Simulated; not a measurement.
# TaPtBr6: a trial structure relaxed, part 2 of 4

The task: take a trial cell of TaPtBr6 to zero force and stress.

DFT PBE, scalar-relativistic, plane waves, PAW. The steps go on from the part before.

**4. Rough relaxation on the coarse mesh**

File input.yaml:

```yaml
crystal:
  lattice:
    - [0.0, 5.321083, 5.321083]
    - [5.321083, 0.0, 5.321083]
    - [5.321083, 5.321083, 0.0]
  atoms:
    - { symbol: Ta, position: [0.5, 0.5, 0.5] }
    - { symbol: Pt, position: [0.0, 0.0, 0.0] }
    - { symbol: Br, position: [0.24491, 0.24491, 0.75509] }
    - { symbol: Br, position: [0.75509, 0.75509, 0.24491] }
    - { symbol: Br, position: [0.75509, 0.24491, 0.24491] }
    - { symbol: Br, position: [0.24491, 0.75509, 0.75509] }
    - { symbol: Br, position: [0.24491, 0.75509, 0.24491] }
    - { symbol: Br, position: [0.75509, 0.24491, 0.75509] }
basis:
  ecutwfc: 420
kpoints:
  mp_grid: { grid: [4, 4, 4] }
hamiltonian:
  xc: pbe
scf:
  occupations: { method: gaussian, width: 0.1 }
  lower_state_search: "off"
output:
  forces: true
  stress: true
  eigenvalues: true
relax:
  adjacent_minimum: "off"
  f_tol: 0.04
  max_steps: 70
  cell: { stress_tol: 0.4 }
```

On the command line:

```
$ dft run input.yaml --threads 1 --pin off --max-ram 2048MiB --backend cpu --events-out ev --progress --plain --runs-dir out
```

The log of the run:

```text
Warning: RAYON_NUM_THREADS=1 ignored (pool sized by the plan → 1); use --threads N
Engine: dft, x86_64-unknown-linux-gnu
Pseudopotentials: kind: paw
Pseudopotential: Ta, paw, valence charge 13, recommended cutoff 420 eV (normal), Ta.paw
Pseudopotential: Pt, paw, valence charge 18, recommended cutoff 420 eV (normal), Pt.paw
Pseudopotential: Br, paw, valence charge 7, recommended cutoff 420 eV (normal), Br.paw
Functional definition: PBE
  parameter kappa = 0.804
  parameter beta = 0.06672455060314922
  exchange = pbe_x(kappa = kappa, mu = beta*pi^2/3)
  correlation = pbe_c(beta = beta)
Crystal: 8 atoms, lattice volume = 301.321 Å³
Basis set: ecut = 420 eV, 5961 PW (Γ), exchange–correlation on 108×108×108 points (8 copies of the dense FFT grid, shifted against one another)
Bands: 45, of which v1, the nominal top of the filled ones, is band 37 counted from 1 (36 counted from 0)
Symmetry: 48 space group operations
Space group: Fm-3m (ITA 225), of the structure as read, at distance tolerance 6.7e-5 Å
k-points: 8 of 64
Non-local potential: Ta, projectors of the file, l = 0: 3, l = 1: 2, l = 2: 2, l = 3: 1
Non-local potential: Pt, projectors of the file, l = 0: 3, l = 1: 2, l = 2: 2, l = 3: 1
Non-local potential: Br, projectors of the file, l = 0: 2, l = 1: 2, l = 2: 2
PAW form: soft (Blöchl's): semilocal exchange-correlation on the pseudo side does not see the compensation charge
PAW one-centre angular grid: Ta, 590 points (default); XC on 64 Gauss nodes
PAW one-centre angular grid: Pt, 590 points (default); XC on 64 Gauss nodes
PAW one-centre angular grid: Br, 110 points (default); XC on 64 Gauss nodes
Initial density: superposition of atomic densities (neutral atoms: chi_scale 0, normalization atom), corrected by the library's trained network
Initial wavefunctions: pseudopotential atomic-orbital guess
Functional: x = pbe(κ = 0.804, μ = 0.2195149727645171), c = pbe(β = 0.06672455060314922)
SCF iter   1: F=—  HF=-39156.683397 eV  |F-HF|=—  |Δ(HF+E_count)|=         —  Δρ=5.95e-3  dr2=3.43e-1  ethr=1.77e-3  ⟨swp⟩=9.4  Hψ=1575  notcnv=0
preconditioner: auto → LDOS  [insulator: Δε(μ)=0.626 eV  Ē_g=7.990 eV  σ=0.100 eV  W_gap=0.58  n_scr=58 (ndim 8)  ℏωp=16.2 eV  f_vac=0.238  D(μ)=6.34/eV (n_scr^D=26)  ε∞_Penn≈5.1  β→1.0]
SCF iter   2: F=—  HF=-39156.664918 eV  |F-HF|=—  |Δ(HF+E_count)|=   1.85e-2  Δρ=3.87e-3  dr2=6.01e-2  ethr=4.69e-4  ⟨swp⟩=2.0  Hψ=471  notcnv=0  defer=13
SCF iter   3: F=—  HF=-39156.664561 eV  |F-HF|=—  |Δ(HF+E_count)|=   3.57e-4  Δρ=2.56e-3  dr2=6.55e-2  ethr=8.23e-5  ⟨swp⟩=2.4  Hψ=516  notcnv=0  defer=13
SCF iter   4: F=—  HF=-39156.659725 eV  |F-HF|=—  |Δ(HF+E_count)|=   4.84e-3  Δρ=1.54e-3  dr2=9.86e-3  ethr=8.23e-5  ⟨swp⟩=1.9  Hψ=400  notcnv=0  defer=13
SCF iter   5: F=—  HF=-39156.658990 eV  |F-HF|=—  |Δ(HF+E_count)|=   7.35e-4  Δρ=3.79e-4  dr2=6.72e-4  ethr=1.35e-5  ⟨swp⟩=2.0  Hψ=514  notcnv=0  defer=13
SCF iter   6: F=—  HF=-39156.658935 eV  |F-HF|=—  |Δ(HF+E_count)|=   5.48e-5  Δρ=1.26e-4  dr2=6.76e-5  ethr=9.21e-7  ⟨swp⟩=2.0  Hψ=519  notcnv=0  defer=13
SCF iter   7: F=—  HF=-39156.658849 eV  |F-HF|=—  |Δ(HF+E_count)|=   8.66e-5  Δρ=3.97e-5  dr2=5.04e-6  ethr=9.26e-8  ⟨swp⟩=2.4  Hψ=498  notcnv=0  defer=17
SCF iter   8: F=-39156.658848 eV  HF=-39156.658848 eV  |F-HF|=3.96e-8  |Δ(HF+E_count)|=   1.92e-7  Δρ=4.45e-6  dr2=8.30e-8  ethr=1.37e-10  ⟨swp⟩=11.4  Hψ=2056  notcnv=0
SCF 1 converged in 8 iterations: F = -39156.658848 eV  dr2 = 8.30e-8
relax step   1: F+E_penalty+E_count = -39156.65884837 eV  Δ(F+E_penalty+E_count) = +0.000e0 eV  max|allowed force component| = 1.629e0 eV/Å  Δτ_max = 0.0000 Å  P = -2.677 GPa  Ω = 301.321 Å³  (8 SCF iters, dr2 threshold 1.00e-7 eV, accepted)
Crystal: 8 atoms, lattice volume = 275.212 Å³
Basis set: ecut = 420 eV, 5329 PW (Γ), exchange–correlation on 108×108×108 points (8 copies of the dense FFT grid, shifted against one another)
Initial density: handed on by an earlier stage of this run
Initial wavefunctions: those handed on with the density
iter 1 solved again at ethr=2.11e-3 eV; its pass at ethr=3.10e-3 eV (dr2=1.54e0 eV) is discarded
SCF iter   1: F=—  HF=-39157.378338 eV  |F-HF|=—  |Δ(HF+E_count)|=         —  Δρ=1.43e-2  dr2=1.56e0  ethr=2.11e-3  ⟨swp⟩=1.0  Hψ=1979  notcnv=0
preconditioner: auto → LDOS  [insulator: Δε(μ)=0.566 eV  Ē_g=8.604 eV  σ=0.100 eV  W_gap=0.65  n_scr=58 (ndim 8)  ℏωp=16.9 eV  f_vac=0.214  D(μ)=7.29/eV (n_scr^D=58)  ε∞_Penn≈4.9  β→1.0]
SCF iter   2: F=—  HF=-39157.142928 eV  |F-HF|=—  |Δ(HF+E_count)|=   2.35e-1  Δρ=8.65e-3  dr2=5.23e-1  ethr=2.11e-3  ⟨swp⟩=3.1  Hψ=823  notcnv=0  defer=5
SCF iter   3: F=—  HF=-39157.079620 eV  |F-HF|=—  |Δ(HF+E_count)|=   6.33e-2  Δρ=4.10e-3  dr2=6.44e-2  ethr=7.16e-4  ⟨swp⟩=2.2  Hψ=585  notcnv=0  defer=30
SCF iter   4: F=—  HF=-39157.073902 eV  |F-HF|=—  |Δ(HF+E_count)|=   5.72e-3  Δρ=2.58e-3  dr2=4.05e-2  ethr=8.82e-5  ⟨swp⟩=2.5  Hψ=532  notcnv=0  defer=30
SCF iter   5: F=—  HF=-39157.071159 eV  |F-HF|=—  |Δ(HF+E_count)|=   2.74e-3  Δρ=1.79e-3  dr2=2.09e-2  ethr=5.55e-5  ⟨swp⟩=1.0  Hψ=328  notcnv=0  defer=30
SCF iter   6: F=—  HF=-39157.068855 eV  |F-HF|=—  |Δ(HF+E_count)|=   2.30e-3  Δρ=4.46e-4  dr2=1.15e-3  ethr=2.87e-5  ⟨swp⟩=2.0  Hψ=387  notcnv=0  defer=30
SCF iter   7: F=—  HF=-39157.068766 eV  |F-HF|=—  |Δ(HF+E_count)|=   8.88e-5  Δρ=6.51e-5  dr2=1.42e-5  ethr=1.57e-6  ⟨swp⟩=2.1  Hψ=519  notcnv=0  defer=30
SCF iter   8: F=—  HF=-39157.068673 eV  |F-HF|=—  |Δ(HF+E_count)|=   9.31e-5  Δρ=1.08e-5  dr2=2.85e-7  ethr=1.10e-9  ⟨swp⟩=12.1  Hψ=2169  notcnv=0
SCF iter   9: F=-39157.068673 eV  HF=-39157.068673 eV  |F-HF|=1.91e-9  |Δ(HF+E_count)|=   8.13e-8  Δρ=1.77e-6  dr2=8.70e-9  ethr=3.90e-10  ⟨swp⟩=3.4  Hψ=1360  notcnv=0
SCF 2 converged in 9 iterations: F = -39157.068673 eV  dr2 = 8.70e-9
relax step   2: F+E_penalty+E_count = -39157.06867283 eV  Δ(F+E_penalty+E_count) = -4.098e-1 eV  max|allowed force component| = 1.501e0 eV/Å  Δτ_max = 0.1961 Å  P = +4.284 GPa  Ω = 275.212 Å³  energy of the carried Pulay correction = +2.276e-3 eV  (9 SCF iters, dr2 threshold 8.00e-7 eV, accepted)
Crystal: 8 atoms, lattice volume = 296.115 Å³
Basis set: ecut = 420 eV, 5817 PW (Γ), exchange–correlation on 108×108×108 points (8 copies of the dense FFT grid, shifted against one another)
iter 1 solved again at ethr=1.21e-3 eV; its pass at ethr=3.10e-3 eV (dr2=8.82e-1 eV) is discarded
SCF iter   1: F=—  HF=-39157.600766 eV  |F-HF|=—  |Δ(HF+E_count)|=         —  Δρ=8.67e-3  dr2=8.78e-1  ethr=1.21e-3  ⟨swp⟩=1.0  Hψ=1891  notcnv=0
preconditioner: auto → LDOS  [insulator: Δε(μ)=0.501 eV  Ē_g=8.387 eV  σ=0.100 eV  W_gap=0.65  n_scr=58 (ndim 8)  ℏωp=16.3 eV  f_vac=0.245  D(μ)=7.13/eV (n_scr^D=58)  ε∞_Penn≈4.8  β→1.0]
SCF iter   2: F=—  HF=-39157.473833 eV  |F-HF|=—  |Δ(HF+E_count)|=   1.27e-1  Δρ=5.79e-3  dr2=1.86e-1  ethr=1.20e-3  ⟨swp⟩=3.0  Hψ=681  notcnv=0
SCF iter   3: F=—  HF=-39157.449691 eV  |F-HF|=—  |Δ(HF+E_count)|=   2.41e-2  Δρ=1.71e-3  dr2=2.02e-2  ethr=2.55e-4  ⟨swp⟩=2.0  Hψ=630  notcnv=0  defer=30
SCF iter   4: F=—  HF=-39157.447068 eV  |F-HF|=—  |Δ(HF+E_count)|=   2.62e-3  Δρ=5.85e-4  dr2=1.59e-3  ethr=2.76e-5  ⟨swp⟩=2.0  Hψ=496  notcnv=0  defer=30
SCF iter   5: F=—  HF=-39157.446817 eV  |F-HF|=—  |Δ(HF+E_count)|=   2.51e-4  Δρ=1.28e-4  dr2=7.68e-5  ethr=2.17e-6  ⟨swp⟩=2.1  Hψ=534  notcnv=0  defer=30
SCF iter   6: F=—  HF=-39157.446720 eV  |F-HF|=—  |Δ(HF+E_count)|=   9.77e-5  Δρ=7.87e-5  dr2=3.92e-5  ethr=1.05e-7  ⟨swp⟩=1.6  Hψ=336  notcnv=0  defer=30
SCF iter   7: F=—  HF=-39157.446718 eV  |F-HF|=—  |Δ(HF+E_count)|=   1.73e-6  Δρ=5.17e-5  dr2=1.81e-5  ethr=5.37e-8  ⟨swp⟩=1.0  Hψ=330  notcnv=0  defer=30
SCF iter   8: F=-39157.446716 eV  HF=-39157.446716 eV  |F-HF|=2.98e-7  |Δ(HF+E_count)|=   1.74e-6  Δρ=8.07e-6  dr2=3.75e-7  ethr=1.10e-9  ⟨swp⟩=15.1  Hψ=1779  notcnv=0
the search or the solves at the SCF's close seem to have found levels that the self-consistency loop had missed (the run counts 1). By its estimate they hold under 1e-12 electrons; where the run keeps them, the occupations were computed again with them
SCF 3 converged in 8 iterations: F = -39157.446716 eV  dr2 = 3.75e-7
relax step   3: F+E_penalty+E_count = -39157.44671599 eV  Δ(F+E_penalty+E_count) = -3.780e-1 eV  max|allowed force component| = 3.622e-1 eV/Å  Δτ_max = 0.0801 Å  P = -1.293 GPa  Ω = 296.115 Å³  energy of the carried Pulay correction = +4.380e-4 eV  (8 SCF iters, dr2 threshold 8.00e-7 eV, accepted)
Crystal: 8 atoms, lattice volume = 292.213 Å³
Basis set: ecut = 420 eV, 5769 PW (Γ), exchange–correlation on 108×108×108 points (8 copies of the dense FFT grid, shifted against one another)
iter 1 solved again at ethr=4.16e-5 eV; its pass at ethr=3.10e-3 eV (dr2=3.04e-2 eV) is discarded
SCF iter   1: F=—  HF=-39157.497583 eV  |F-HF|=—  |Δ(HF+E_count)|=         —  Δρ=1.80e-3  dr2=3.18e-2  ethr=4.16e-5  ⟨swp⟩=1.5  Hψ=1636  notcnv=0
preconditioner: auto → LDOS  [insulator: Δε(μ)=0.538 eV  Ē_g=8.301 eV  σ=0.100 eV  W_gap=0.66  n_scr=58 (ndim 8)  ℏωp=16.4 eV  f_vac=0.234  D(μ)=7.31/eV (n_scr^D=58)  ε∞_Penn≈4.9  β→1.0]
SCF iter   2: F=—  HF=-39157.492988 eV  |F-HF|=—  |Δ(HF+E_count)|=   4.59e-3  Δρ=1.13e-3  dr2=8.29e-3  ethr=4.16e-5  ⟨swp⟩=2.0  Hψ=526  notcnv=0
SCF iter   3: F=—  HF=-39157.492006 eV  |F-HF|=—  |Δ(HF+E_count)|=   9.83e-4  Δρ=3.98e-4  dr2=6.65e-4  ethr=1.14e-5  ⟨swp⟩=2.0  Hψ=515  notcnv=0
SCF iter   4: F=—  HF=-39157.491806 eV  |F-HF|=—  |Δ(HF+E_count)|=   2.00e-4  Δρ=1.99e-4  dr2=2.23e-4  ethr=9.11e-7  ⟨swp⟩=2.0  Hψ=520  notcnv=0
SCF iter   5: F=—  HF=-39157.491786 eV  |F-HF|=—  |Δ(HF+E_count)|=   1.99e-5  Δρ=1.33e-4  dr2=1.18e-4  ethr=3.06e-7  ⟨swp⟩=1.1  Hψ=362  notcnv=0
SCF iter   6: F=—  HF=-39157.491776 eV  |F-HF|=—  |Δ(HF+E_count)|=   1.00e-5  Δρ=6.27e-5  dr2=2.54e-5  ethr=1.61e-7  ⟨swp⟩=1.2  Hψ=362  notcnv=0
SCF iter   7: F=-39157.491773 eV  HF=-39157.491774 eV  |F-HF|=3.36e-7  |Δ(HF+E_count)|=   2.39e-6  Δρ=1.13e-5  dr2=5.29e-7  ethr=1.10e-9  ⟨swp⟩=6.0  Hψ=1693  notcnv=0
SCF 4 converged in 7 iterations: F = -39157.491773 eV  dr2 = 5.29e-7
relax step   4: F+E_penalty+E_count = -39157.49177344 eV  Δ(F+E_penalty+E_count) = -4.506e-2 eV  max|allowed force component| = 5.706e-3 eV/Å  Δτ_max = 0.0216 Å  P = -0.369 GPa  Ω = 292.213 Å³  energy of the carried Pulay correction = +7.713e-4 eV  (7 SCF iters, dr2 threshold 8.00e-7 eV, accepted)
Basis set: ecut = 420 eV, 5769 PW (Γ), exchange–correlation on 100×100×100 points (8 copies of the dense FFT grid, shifted against one another)
Initial wavefunctions: pseudopotential atomic-orbital guess (no wavefunctions were taken with the density)
iter 1 solved again at ethr=1.97e-6 eV; its pass at ethr=3.10e-3 eV (dr2=1.44e-3 eV) is discarded
SCF iter   1: F=—  HF=-39157.491070 eV  |F-HF|=—  |Δ(HF+E_count)|=         —  Δρ=2.81e-5  dr2=9.17e-7  ethr=1.97e-6  ⟨swp⟩=3.2  Hψ=2485  notcnv=0
eigensolver tolerance schedule: the retry pair's looser diagonalisation over-reported the residual by 1569.68 of it (diagonalisation noise at an unbounded share of the residual, at the tolerance the schedule requests for it); recorded, not acted on — ethr = c·dr2/N_el stays at c = 1.0e-1
preconditioner: auto → LDOS  [insulator: Δε(μ)=0.532 eV  Ē_g=8.329 eV  σ=0.100 eV  W_gap=0.66  n_scr=58 (ndim 8)  ℏωp=16.4 eV  f_vac=0.234  D(μ)=7.32/eV (n_scr^D=58)  ε∞_Penn≈4.9  β→1.0]
SCF iter   2: F=—  HF=-39157.490990 eV  |F-HF|=—  |Δ(HF+E_count)|=   8.00e-5  Δρ=7.22e-6  dr2=1.33e-7  ethr=1.26e-9  ⟨swp⟩=3.5  Hψ=863  notcnv=0
SCF iter   3: F=—  HF=-39157.490990 eV  |F-HF|=—  |Δ(HF+E_count)|=   9.58e-9  Δρ=4.24e-6  dr2=8.30e-8  ethr=1.82e-10  ⟨swp⟩=2.0  Hψ=653  notcnv=0
SCF iter   4: F=—  HF=-39157.490990 eV  |F-HF|=—  |Δ(HF+E_count)|=   6.00e-9  Δρ=2.86e-6  dr2=5.70e-8  ethr=1.14e-10  ⟨swp⟩=1.5  Hψ=450  notcnv=0
SCF iter   5: F=—  HF=-39157.490990 eV  |F-HF|=—  |Δ(HF+E_count)|=   2.91e-9  Δρ=2.03e-6  dr2=2.04e-8  ethr=7.81e-11  ⟨swp⟩=1.0  Hψ=360  notcnv=0
SCF iter   6: F=-39157.490990 eV  HF=-39157.490990 eV  |F-HF|=2.76e-9  |Δ(HF+E_count)|=   2.16e-9  Δρ=7.03e-7  dr2=3.12e-9  ethr=7.01e-12  ⟨swp⟩=5.1  Hψ=1383  notcnv=0
SCF 5 converged in 6 iterations: F = -39157.490990 eV  dr2 = 3.12e-9
relax step   5: F+E_penalty+E_count = -39157.49098960 eV  Δ(F+E_penalty+E_count) = +7.838e-4 eV  max|allowed force component| = 5.688e-3 eV/Å  Δτ_max = 0.0000 Å  P = -0.368 GPa  Ω = 292.213 Å³  stress off target by 3.68e-1 GPa  SCF on the basis re-selected at this cell (its energy is not comparable with the rows above)  (6 SCF iters)
basis re-selected at this cell: Δ(F+E_penalty+E_count) = +7.838e-4 eV, ΔP = +0.001 GPa vs the last step (what re-selecting the basis moved, of the pressure what is left beyond the Pulay correction that the steps carried, after the strain that the cell walked since its last selection, with what the two solves' SCF thresholds leave and, on support functions, any second-order correction that the steps lacked; it is no measure of the basis error at this ecutwfc). The dense FFT grid was sized anew with the basis: this SCF ran on 50×50×50 points, the steps before it on 54×54×54, so part of this shift can come from that change (see relax.cell in the input reference). This SCF's stress stands 3.68e-1 GPa from its target on what of the cell is left free (relax.cell.stress_tol is 4.00e-1 GPa) and its largest allowed force component is 5.69e-3 eV/Å (relax.f_tol is 4.00e-2 eV/Å): within both
SCF converged after 6 iterations
Free energy (F): -39157.490990 eV
Harris-Foulkes:  -39157.490990 eV  (|F-HF|=2.76e-9)
Internal energy: -39157.454396 eV  (E = F + TS)
E sigma→0 (E₀):  -39157.472693 eV
Entropy (-TS):   -0.036594 eV (-4.574 meV/atom)
Fermi energy:    2.777644 eV
--- Per-component energies (eV) ---
  E_band       = -946.662673
  E_kinetic    = 1795.494326
  E_local      = -7233.834539  (includes V_loc(G=0)·N_el)
  E_nonlocal   = 638.475656
  E_hartree    = 2720.830742
  E_xc         = -2058.992962
  E_vxc        = -1117.408708  (∫ρ·V_xc dr)
  E_paw        = -31331.183666  (= ΣΔE_a)
  E_vpaw       = -471.048144  (= ΣTr[D̂ρ^β])
  E_aug_tail   = 0.000376  (compensation charges beyond the density's cutoff)
  E_ewald      = -3688.244328
  E_smearing   = -0.036594  (= −TS)
  E_closure    = 0.000000  (closes the sum)
  Σ components = -39157.490990   (vs F -39157.490990, Δ=0.00e0)
--- Forces (eV/Å), atoms counted from 1 ---
  atom   1  Ta     0.00000000    -0.00000000    -0.00000000
  atom   2  Pt    -0.00000000     0.00000000     0.00000000
  atom   3  Br    -0.00000000    -0.00000000     0.00568779
  atom   4  Br    -0.00000000     0.00000000    -0.00568779
  atom   5  Br     0.00568779     0.00000000     0.00000000
  atom   6  Br    -0.00568779    -0.00000000     0.00000000
  atom   7  Br    -0.00000000     0.00568779    -0.00000000
  atom   8  Br     0.00000000    -0.00568779     0.00000000
  max |Σ_I F_I| component: 6.82e-17 eV/Å
--- Stress (GPa, compression-positive) ---
       -0.368249       0.000000       0.000000
        0.000000      -0.368249      -0.000000
        0.000000      -0.000000      -0.368249
  P = ⅓ Tr σ = -0.3682 GPa (-3.682 kbar)
--- Band table (eV; the first three rows and the last of 8) ---
  k-point 0: bands = ["-94.0710", "-66.7925", "-48.3734", "-48.3734", "-48.3734", "-33.2019", "-33.2019", "-33.2019", "-12.4183", "-11.7277", "-11.7277", "-11.7148", "-11.7148", "-11.7148", "-3.6839", "-2.0608", "-2.0608", "-1.2122", "-1.2122", "-1.2122", "-1.1679", "-1.1679", "-1.1679", "0.9880", "0.9880", "0.9880", "1.2025", "1.2025", "1.2025", "1.3876", "1.3876", "1.3876", "1.8117", "1.8117", "1.8117", "2.1371", "2.1371", "3.9750", "3.9750", "3.9750", "4.1075", "7.4868", "7.6296", "7.6296", "8.3342"]
  k-point 1: bands = ["-94.0710", "-66.7925", "-48.3733", "-48.3733", "-48.3733", "-33.2019", "-33.2019", "-33.2019", "-12.3451", "-11.8112", "-11.7488", "-11.7488", "-11.6946", "-11.6946", "-3.3505", "-1.9405", "-1.9405", "-1.5907", "-1.3034", "-1.3034", "-1.0338", "-1.0012", "-1.0012", "0.3496", "0.3724", "0.3724", "0.9673", "0.9673", "1.0849", "1.5984", "1.5984", "1.6848", "1.7300", "1.8048", "1.8048", "2.7485", "2.7485", "3.8860", "3.9677", "3.9677", "5.0335", "6.7293", "6.7293", "7.9485", "8.5442"]
  k-point 2: bands = ["-94.0710", "-66.7925", "-48.3733", "-48.3733", "-48.3733", "-33.2019", "-33.2019", "-33.2019", "-12.2301", "-11.9490", "-11.7599", "-11.7599", "-11.6844", "-11.6844", "-2.6273", "-2.3611", "-1.7274", "-1.7274", "-1.4969", "-1.4969", "-0.7430", "-0.6646", "-0.6646", "-0.3387", "-0.2253", "-0.2253", "0.9940", "0.9940", "1.2619", "1.3047", "1.3047", "1.4782", "1.8904", "2.0148", "2.0148", "3.2946", "3.2946", "3.7891", "3.9523", "3.9523", "6.0781", "6.0781", "6.1447", "7.9375", "8.9611"]
  k-point 7: bands = ["-94.0710", "-66.7925", "-48.3733", "-48.3733", "-48.3733", "-33.2019", "-33.2019", "-33.2019", "-12.2072", "-11.9692", "-11.7462", "-11.7262", "-11.7262", "-11.6957", "-2.7961", "-2.7666", "-1.8201", "-1.6209", "-0.9142", "-0.9142", "-0.8491", "-0.8491", "-0.4488", "0.0902", "0.3621", "0.3621", "0.4932", "0.4932", "0.6265", "0.7304", "1.3833", "1.3833", "2.0871", "2.0871", "2.1318", "2.3515", "2.6190", "4.0304", "4.0304", "4.2501", "4.5996", "6.3314", "9.1144", "9.5860", "9.6871"]
--- Relaxed structure (4 steps of the walk, 4 accepted, 1 SCFs on fresh bases) ---
  F+E_penalty+E_count = -39157.49098960 eV   max|allowed force component| = 5.688e-3 eV/Å   (the final SCF, on the basis selected at the relaxed cell)
  cell:  # Å, volume = 292.2125 Å³
    - [-8.536738891722817e-34, 5.266914631128081, 5.266914631128081]
    - [5.266914631128081, -9.269197907606848e-34, 5.266914631128081]
    - [5.266914631128081, 5.266914631128081, -2.515839941242197e-34]
  atoms:
    - { symbol: Ta, position: [0.5, 0.5, 0.5] }
    - { symbol: Pt, position: [8.150236878361061e-19, -1.6300473756722002e-19, -1.630047375672193e-19] }
    - { symbol: Br, position: [0.257833275840322, 0.257833275840322, 0.742166724159678] }
    - { symbol: Br, position: [0.742166724159678, 0.742166724159678, 0.257833275840322] }
    - { symbol: Br, position: [0.742166724159678, 0.257833275840322, 0.257833275840322] }
    - { symbol: Br, position: [0.257833275840322, 0.742166724159678, 0.7421667241596781] }
    - { symbol: Br, position: [0.257833275840322, 0.742166724159678, 0.257833275840322] }
    - { symbol: Br, position: [0.742166724159678, 0.257833275840322, 0.7421667241596781] }
```

Wall time 31 s (1 thread of AMD EPYC 7B13 (Zen 3), shared host); peak memory 0.65 GiB.

The steps of the relaxation:

| step | energy from step 1 (eV/cell) | largest force component (eV/Å) | pressure (GPa) | volume (Å³) |
| --- | --- | --- | --- | --- |
| 1 | 0.0000 | 1.6293 | -2.68 | 301.32 |
| 2 | -0.4098 | 1.5009 | 4.28 | 275.21 |
| 3 | -0.7879 | 0.3622 | -1.29 | 296.11 |
| 4 | -0.8329 | 0.0057 | -0.37 | 292.21 |
| 5 | -0.8321 | 0.0057 | -0.37 | 292.21 |

Step 1 is the start. Step 5 repeats the geometry before it on a plane-wave basis chosen anew for that cell, so its energy need not be comparable with the rows above.

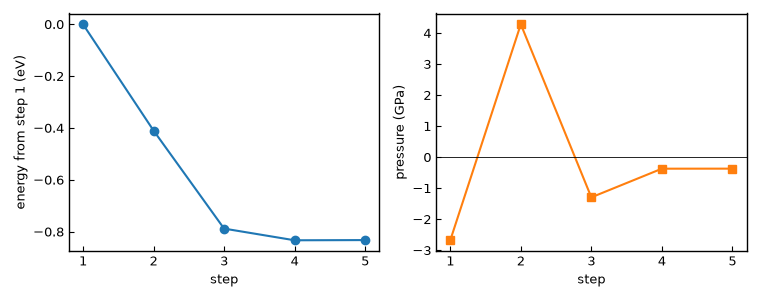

Energy and pressure along the relaxation.

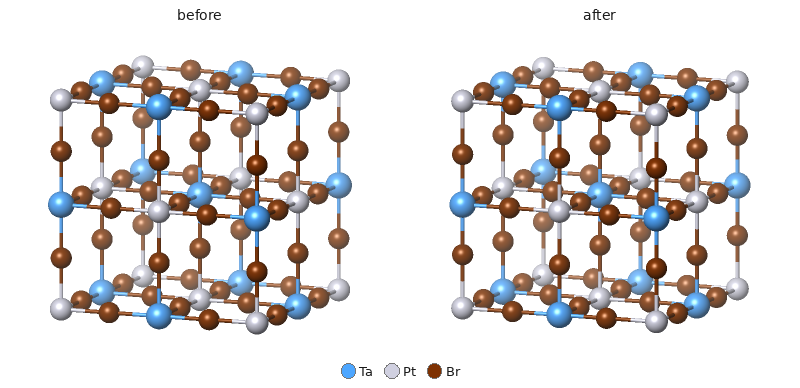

Before and after, at one scale.

Lengths and angles in the start's conventional setting:

|  | before | after | change |
| --- | --- | --- | --- |
| a (Å) | 10.642 | 10.534 | -1.0 % |
| b (Å) | 10.642 | 10.534 | -1.0 % |
| c (Å) | 10.642 | 10.534 | -1.0 % |
| volume (Å³/atom) | 37.67 | 36.53 | -3.0 % |
| shortest distance (Å) | 2.606 | 2.551 | -2.1 % |
| space group (0.01 Å) | Fm-3m | Fm-3m | same |

The run keeps the 48 symmetry operations of the start, so it could not have lowered the symmetry.

(Part 2 of 4 ends here.)
